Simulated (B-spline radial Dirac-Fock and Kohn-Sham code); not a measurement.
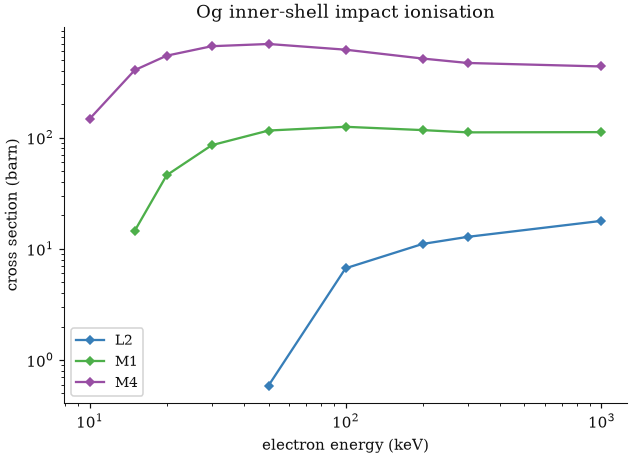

Inner-shell ionisation cross sections by electron impact. System: the oganesson atom. The calculation used the relativistic binary-encounter-Bethe model (direct ionisation alone) (a radial B-spline solver). The model is low by up to a factor of two for deep shells of heavy atoms.

### Which of the subshells shown has the largest cross section?

M4 (3d3/2): 694 b near 50 keV.
